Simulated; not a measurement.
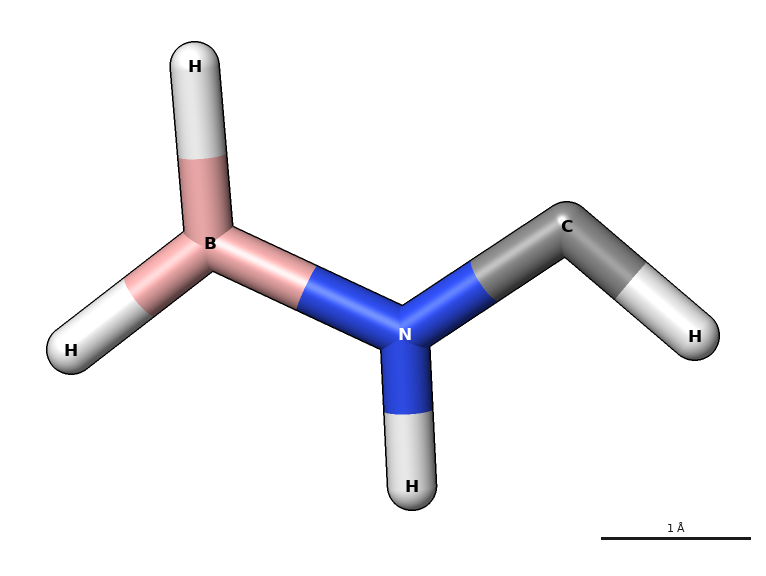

(Drawn from a calculation with the program.)

The picture shows a molecular structure as a stick model.

Q: What is the molecular formula?

A: CH4BN, 7 atoms: 1 carbon, 4 hydrogen, 1 boron and 1 nitrogen.

Q: How many sets of symmetry-equivalent atoms are there?

A: 7: 1 B, 1 N, 1 C, 1 H, 1 H, 1 H, 1 H.

Q: Count the bonded pairs by element.

A: 2 B–H, 1 B–N, 1 C–N, 1 N–H, 1 C–H. Sticks follow a distance rule.

Run time: the run behind this (7 atoms in its input) took 16 s on 2 threads of Arm Neoverse V1. The host was shared, and the program was a development build.
